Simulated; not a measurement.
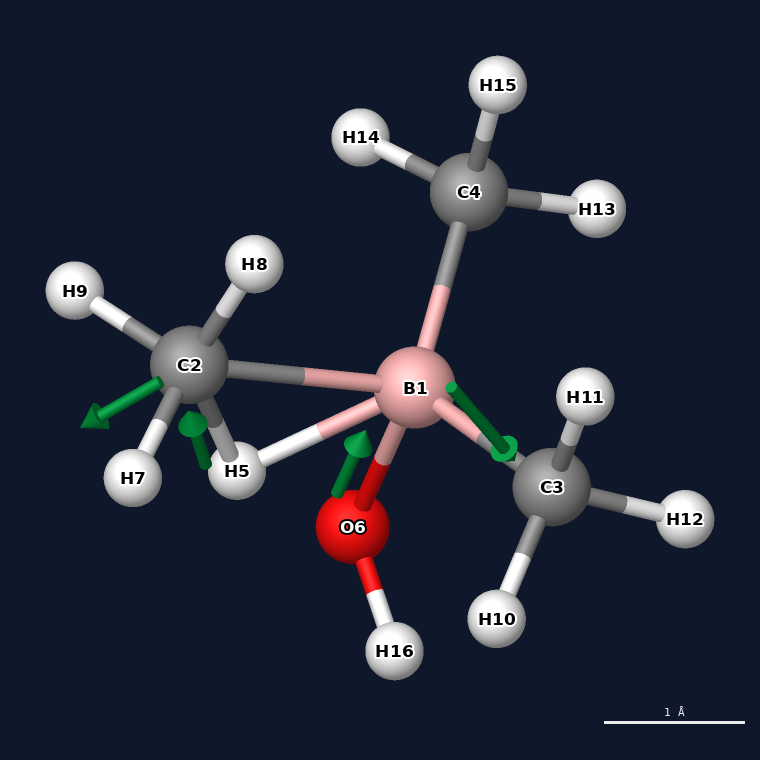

Arrows show the forces on the atoms, 2 Å of arrow for 1 eV/Å; forces under a tenth of the largest aren't drawn. Level of theory: PBE0-D4/def2-SVP.

On which atom is the force largest, and how large is it?

Answer. On B1: 0.55 eV/Å.

Along which bond is the force strongest?

Answer. B1–O6, now 1.607 Å: the forces pull its atoms together, so a first step downhill shortens it.

Time and hardware: a run of the PBE0-D4/def2-SVP calculation behind this (16 atoms in its input) took 80 s of wall time on 8 threads of Arm Neoverse V1. The host was shared with other jobs. The program was a development build.
